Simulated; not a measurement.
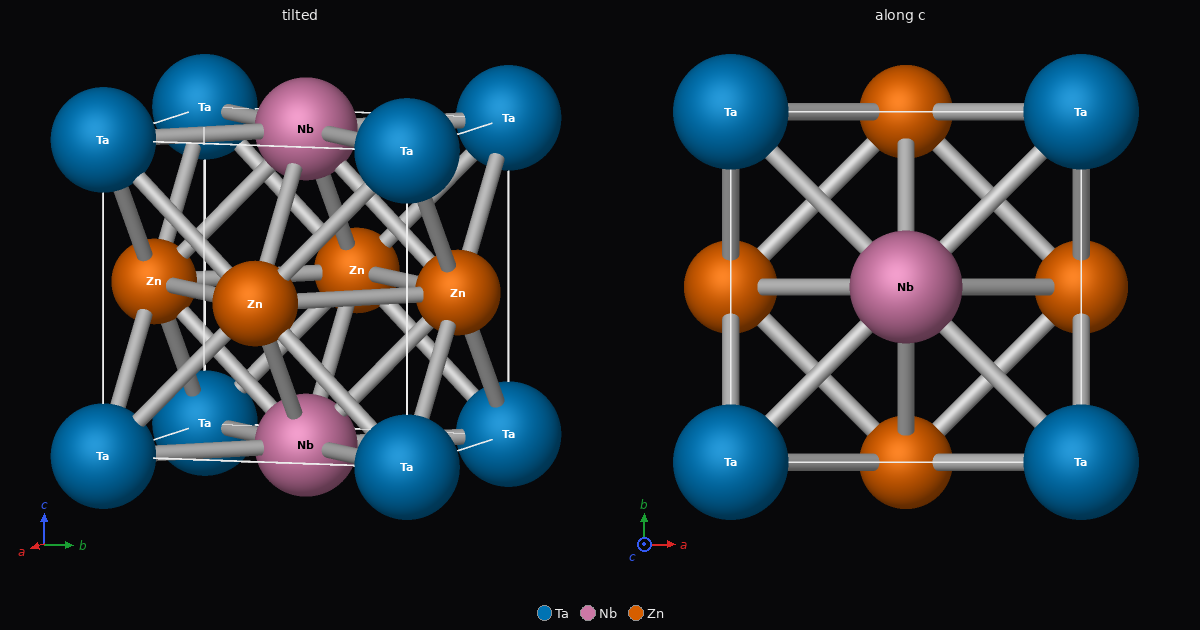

We look at a ball-and-stick model of the crystal slightly off an axis and along the c axis. The conventional unit cell is outlined; an atom on or near a face, edge or corner is repeated at each equivalent position.

TaNbZn$_{2}$, space group P4/mmm (No. 123), a = 4.018 Å, b = 4.018 Å, c = 3.994 Å, α = 90.00°, β = 90.00°, γ = 90.00°. Starting structure: a structure type filled with these elements by a generator (whether the compound takes this form wasn't checked). Earlier steps of the study may have refined or changed the cell and positions. It went into a calculation with the program.

This one geometry was computed with an electronic-structure code (DFT, plane waves, PAW) at three levels of theory: r2SCAN, LDA and PBE.

> Which level gives the highest pressure at this volume, and what does that say about its equilibrium volume?

Highest: PBE (0.0 GPa), which points to the largest equilibrium volume. Lowest, with the smallest volume: LDA (-10.5 GPa). Levels within 0.5 GPa of each other can't be told apart.

> How does the band gap change with the level of theory?

All levels give a metal.

> Collect the results in a table.

| level | cutoff (eV) | k-mesh of the run's cell | gap (eV) | pressure (GPa) |
| --- | --- | --- | --- | --- |
| r2SCAN | 500 | 12×12×12 | metal | -3.2 |
| LDA | 420 | 12×12×12 | metal | -10.5 |
| PBE | 420 | 12×12×12 | metal | 0.0 |

Gaps are taken on the k-mesh, the band path or extra points of each run.

Wall times with 4 atoms in the input: LDA single point, 54 s; PBE single point, 55 s; r2SCAN single point, 79 s. They ran on one thread of Intel Xeon 6975P-C (Granite Rapids). Launch command: `dft run input.yaml --threads 1 --pin off --max-ram 3072MiB --backend cpu --events-out ev --progress --plain --runs-dir out`. This isn't a like-for-like benchmark. The hosts were shared, so the times are rough. The program was a development build.
